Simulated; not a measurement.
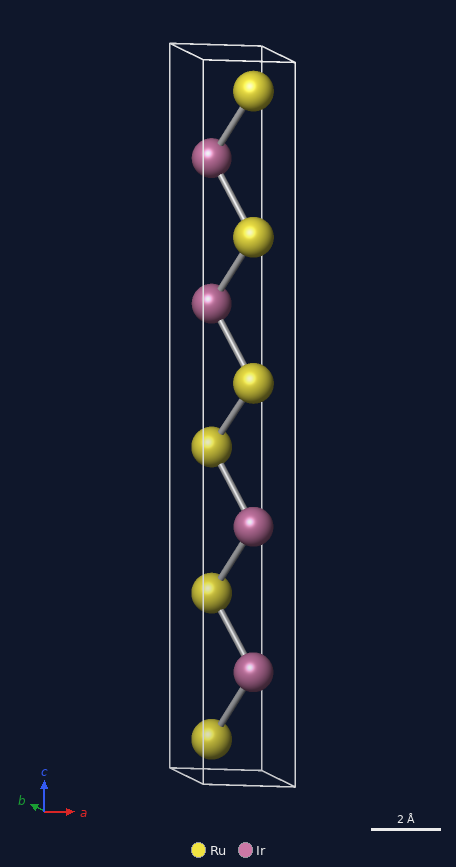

Crystal structure, ball-and-stick style, seen slightly off an axis. The parallelepiped is the conventional unit cell. Cell: a = 2.74 Å, b = 2.74 Å, c = 21.69 Å, α = 90.00°, β = 90.00°, γ = 120.00°.

It goes back to a structure type filled with these elements by a generator (whether the compound takes this form wasn't checked). Earlier steps of the study may have refined or changed the cell and positions. The program was used for an electronic-structure calculation on it.

> State composition, symmetry and coordination.

The material is Ir₂Ru₃. Space group: P6_3/mmc (No. 194). Lattice: primitive hexagonal. There are 10 atoms in the cell: 4 Ir, 6 Ru. Each Ir has six Ru and six Ir in an anticuboctahedral arrangement (about 2.7 Å to Ru, 2.7 Å to Ir). Ru takes two kinds of site: 4f with nine Ru and three Ir in an anticuboctahedral arrangement (about 2.6 to 2.7 Å to Ru, 2.7 Å to Ir); 2c with six Ru and six Ir in an anticuboctahedral arrangement (about 2.7 Å to Ru, 2.7 Å to Ir). The bonds build a three-dimensional framework.

Method used: unnamed code, DFT PBE, scalar-relativistic, plane waves, PAW. It ran with a kinetic-energy cutoff of 420 eV, an 18×18×2 mesh of k-points, Gaussian smearing of 0.1 eV, no spin polarisation.

> What does the calculation say: metal or gapped?

A metal: bands cross the Fermi level.

> What are the atomic charges by Bader's partition?

Ir -0.20 e; Ru +0.10 to +0.19 e.

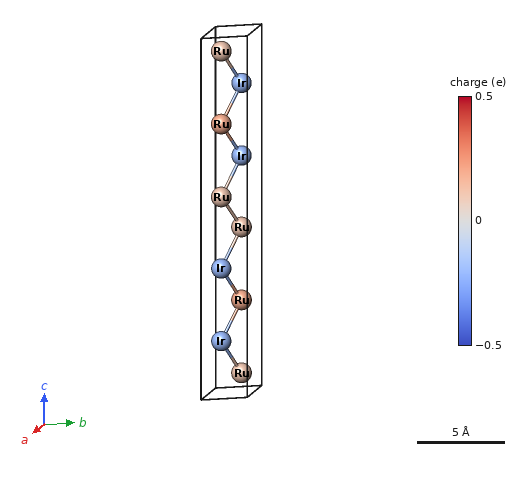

The atoms coloured by those charges. The run's cell of 10 atoms is drawn.

> Is the structure relaxed at this level of theory?

Yes. All forces vanish to within 0.01 eV/Å. The pressure is 0.0 GPa, close to zero.

Time and hardware: the PBE single point behind this (10 atoms in its input) took 3 min (wall time) on one thread of Intel Xeon Platinum 8488C (Sapphire Rapids), with a peak memory of 1.4 GiB. Launch command: `dft run input.yaml --threads 1 --pin off --max-ram 2560MiB --backend cpu --events-out ev --progress --plain --runs-dir out`. The host was shared, and the program was a development build.
